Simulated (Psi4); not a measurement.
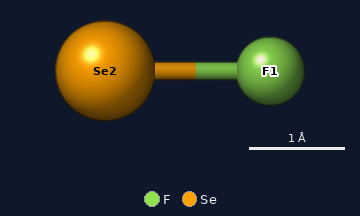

Figure 1. The structure (ball-and-stick view, seen on its broad side; atoms are numbered from 1 in the order of the input).

# SeF: single-point calculation

- system: SeF (Selenium monofluoride), multiplicity 2, SMILES F[Se]
- method: SCAN/def2-SVP, UKS (Psi4 1.11)

The geometry comes from this level: PBE0-D4/def2-TZVP.

## Input (fse.py)
```python
import psi4

psi4.set_memory('1600 MB')
psi4.set_num_threads(1)
psi4.set_output_file('fse.out', False)

mol = psi4.geometry("""
0 2
F      0.00000000     0.00000000     0.06627270
Se     0.00000000     0.00000000     3.34961514
units au
symmetry c1
""")

options = {'basis': 'def2-SVP', 'reference': 'uks', 'puream': True, 'scf_type': 'pk', 'dft_radial_points': 99, 'dft_spherical_points': 590, 'maxiter': 100}
psi4.set_options(options)

E = psi4.energy("scan")
print('E =', round(E, 9))
```

Run as:
```bash
python fse.py
```

## What the program printed
```
Psi4 1.11 release

   => Loading Basis Set <=

    Name: DEF2-SVP
    Role: ORBITAL
    Keyword: BASIS

         ---------------------------------------------------------
                                   SCF
                              UKS Reference
                        1 Threads,   1525 MiB Core
         ---------------------------------------------------------

  ==> Geometry <==

    Molecular point group: c1
    Full point group: C_inf_v

    Geometry (in Bohr), charge = 0, multiplicity = 2:

       Center              X                  Y                   Z               Mass
    ------------   -----------------  -----------------  -----------------  -----------------
         F            0.000000000000     0.000000000000    -2.652717047321    18.998403162730
         SE           0.000000000000     0.000000000000     0.630625392679    79.916521800000

  Running in c1 symmetry.

  Rotational constants: A = ************  B =      0.36381  C =      0.36381 [cm^-1]
  Rotational constants: A = ************  B =  10906.63365  C =  10906.63365 [MHz]
  Nuclear repulsion =   93.197711049597373

  Charge       = 0
  Multiplicity = 2
  Electrons    = 43
  Nalpha       = 22
  Nbeta        = 21

  ==> Algorithm <==

  SCF Algorithm Type is PK.
  DIIS enabled.
  MOM disabled.
  Fractional occupation disabled.
  Guess Type is SAD.
  Energy threshold   = 1.00e-06
  Density threshold  = 1.00e-06
  Integral threshold = 1.00e-12

  ==> Primary Basis <==

  Basis Set: DEF2-SVP
    Blend: DEF2-SVP
    Number of shells: 18
    Number of basis functions: 46
    Number of Cartesian functions: 50
    Spherical Harmonics?: true
    Max angular momentum: 2

  ==> DFT Potential <==

   => LibXC <=

    Version 7.1.2

   => Composite Functional: SCAN <=

    Deriv               =              1
    GGA                 =           TRUE
    Meta                =           TRUE

    Exchange Hybrid     =          FALSE
    MP2 Hybrid          =          FALSE

   => Exchange Functionals <=

    1.0000   XC_MGGA_X_SCAN

   => Correlation Functionals <=

    1.0000   XC_MGGA_C_SCAN

   => LibXC Density Thresholds  <==

    XC_MGGA_C_SCAN:  1.00E-15
    XC_MGGA_X_SCAN:  1.00E-15

   => Molecular Quadrature <=

    Radial Scheme          =       TREUTLER
    Pruning Scheme         =           NONE
    Nuclear Scheme         =       TREUTLER

    Blocking Scheme        =         OCTREE
    BS radius alpha        =              1
    Pruning alpha          =              1
    Radial Points          =             99
    Spherical Points       =            590
    Total Points           =         108219
    Total Blocks           =            874
    Max Points             =            256
    Max Functions          =             46
    Weights Tolerance      =       1.00E-15

  ==> Integral Setup <==

  Using in-core PK algorithm.
   Calculation information:
      Number of atoms:                   2
      Number of AO shells:              18
      Number of primitives:             42
      Number of atomic orbitals:        50
      Number of basis functions:        46

      Integral cutoff                 1.00e-12
      Number of threads:                 1

  Performing in-core PK
  Using 1169642 doubles for integral storage.
  We computed 14137 shell quartets total.
  Whereas there are 14706 unique shell quartets.

  ==> DiskJK: Disk-Based J/K Matrices <==

    J tasked:                  Yes
    K tasked:                   No
    wK tasked:                  No
    Memory [MiB]:              849
    Schwarz Cutoff:          1E-12

  Cached 100.0% of DFT collocation blocks in 0.288 [GiB].

  Minimum eigenvalue in the overlap matrix is 4.7448470681E-02.
  Reciprocal condition number of the overlap matrix is 1.6560382497E-02.
    Using symmetric orthogonalization.

  ==> Pre-Iterations <==

  SCF Guess: Superposition of Atomic Densities via on-the-fly atomic UHF (no occupation information).

   -------------------------
    Irrep   Nso     Nmo
   -------------------------
     A         46      46
   -------------------------
    Total      46      46
   -------------------------

  ==> Iterations <==

                        Total Energy        Delta E     RMS |[F,P]|

   @UKS iter SAD: -2498.51640038023288   -2.49852e+03   0.00000e+00
   @UKS iter   1: -2500.55963533681779   -2.04323e+00   4.02776e-02 DIIS/ADIIS
   @UKS iter   2: -2500.53827563949380    2.13597e-02   4.40093e-02 DIIS/ADIIS
   @UKS iter   3: -2501.10400812797207   -5.65732e-01   5.37368e-03 DIIS/ADIIS
   @UKS iter   4: -2501.11652899580213   -1.25209e-02   3.53695e-03 DIIS/ADIIS
   @UKS iter   5: -2501.12697884065983   -1.04498e-02   2.04507e-04 DIIS/ADIIS
   @UKS iter   6: -2501.12702192952656   -4.30889e-05   3.97906e-05 DIIS
   @UKS iter   7: -2501.12702404777019   -2.11824e-06   1.14369e-05 DIIS
   @UKS iter   8: -2501.12702425769066   -2.09920e-07   3.92025e-06 DIIS
   @UKS iter   9: -2501.12702428746616   -2.97755e-08   8.30753e-07 DIIS
  Energy and wave function converged.

  ==> Post-Iterations <==

   Electrons on quadrature grid:
      Nalpha   =   21.9999997369 ; deviation = -2.631e-07
      Nbeta    =   20.9999997507 ; deviation = -2.493e-07
      Ntotal   =   42.9999994877 ; deviation = -5.123e-07

   @Spin Contamination Metric:   2.862611851E-03
   @S^2 Expected:                7.500000000E-01
   @S^2 Observed:                7.528626119E-01
   @S   Expected:                5.000000000E-01
   @S   Observed:                5.000000000E-01

    Orbital Energies [Eh]
    ---------------------

    Alpha Occupied:

       1A   -453.401263     2A    -57.946383     3A    -51.967374
       4A    -51.965531     5A    -51.959841     6A    -24.516876
       7A     -7.816914     8A     -5.742114     9A     -5.737644
      10A     -5.719146    11A     -2.080801    12A     -2.079690
      13A     -2.065468    14A     -2.062670    15A     -2.058898
      16A     -1.144213    17A     -0.667909    18A     -0.445172
      19A     -0.422148    20A     -0.404571    21A     -0.267301
      22A     -0.224056

    Alpha Virtual:

      23A     -0.100998    24A      0.212765    25A      0.410709
      26A      0.414841    27A      0.415768    28A      0.445805
      29A      0.468967    30A      0.480830    31A      0.513920
      32A      0.638876    33A      1.177263    34A      1.207064
      35A      1.220067    36A      1.659577    37A      2.908609
      38A      2.924341    39A      2.978971    40A      2.979056
      41A      3.080402    42A      3.082309    43A      3.122946
      44A      3.220432    45A      3.235738    46A      3.323018

    Beta Occupied:

       1A   -453.399447     2A    -57.946612     3A    -51.966334
       4A    -51.963419     5A    -51.958813     6A    -24.512924
       7A     -7.814372     8A     -5.740702     9A     -5.731147
      10A     -5.717352    11A     -2.075808    12A     -2.073528
      13A     -2.064529    14A     -2.056032    15A     -2.055341
      16A     -1.135918    17A     -0.635540    18A     -0.433336
      19A     -0.399486    20A     -0.396685    21A     -0.211736

    Beta Virtual:

      22A     -0.190055    23A     -0.087103    24A      0.230962
      25A      0.448069    26A      0.452086    27A      0.457205
      28A      0.466760    29A      0.480987    30A      0.514325
      31A      0.521057    32A      0.651150    33A      1.181959
      34A      1.222347    35A      1.230089    36A      1.667688
      37A      2.921004    38A      2.927593    39A      2.988982
      40A      2.989431    41A      3.095464    42A      3.095723
      43A      3.126308    44A      3.235572    45A      3.240107
      46A      3.329979

    Final Occupation by Irrep:
              A
    DOCC [    21 ]
    SOCC [     1 ]
    NA   [    22 ]
    NB   [    21 ]

  @UKS Final Energy: -2501.12702428746616

   => Energetics <=

    Nuclear Repulsion Energy =             93.1977110495973733
    One-Electron Energy =               -3667.3589211509124652
    Two-Electron Energy =                1170.8219956554994496
    DFT Exchange-Correlation Energy =     -97.7878098416504713
    Empirical Dispersion Energy =           0.0000000000000000
    VV10 Nonlocal Energy =                  0.0000000000000000
    Total Energy =                      -2501.1270242874661562

  UHF NO Occupations:
  HONO-2 :   20  A 1.9999108
  HONO-1 :   21  A 1.9987209
  HONO-0 :   22  A 1.0000000
  LUNO+0 :   23  A 0.0012791
  LUNO+1 :   24  A 0.0000892
  LUNO+2 :   25  A 0.0000340
  LUNO+3 :   26  A 0.0000075

Computation Completed

Properties will be evaluated at   0.000000,   0.000000,   0.000000 [a0]

Properties computed using the SCF density matrix

 Multipole Moments:

 ------------------------------------------------------------------------------------
     Multipole            Electronic (a.u.)      Nuclear  (a.u.)        Total (a.u.)
 ------------------------------------------------------------------------------------

 L = 1.  Multiply by 2.5417464519 to convert [e a0] to [Debye]
 Dipole X            :          0.0000000            0.0000000            0.0000000
 Dipole Y            :          0.0000000            0.0000000            0.0000000
 Dipole Z            :          2.9866281           -2.4331901            0.5534380
 Magnitude           :                                                    0.5534380

 ------------------------------------------------------------------------------------

	total time  =          8 seconds =       0.13 minutes
```

## Standard output
```
E = -2501.127024287
```

## Key numbers

- outcome: converged
- total energy: −2501.127024 hartree
- basis functions: 46
- ⟨S²⟩: 0.753
- dipole moment: 1.41 D
- hardware: 1 thread of Intel Xeon @ 2.70GHz, 189 GiB of memory available, shared host
- wall time: 10 s
- peak memory: 0.53 GiB
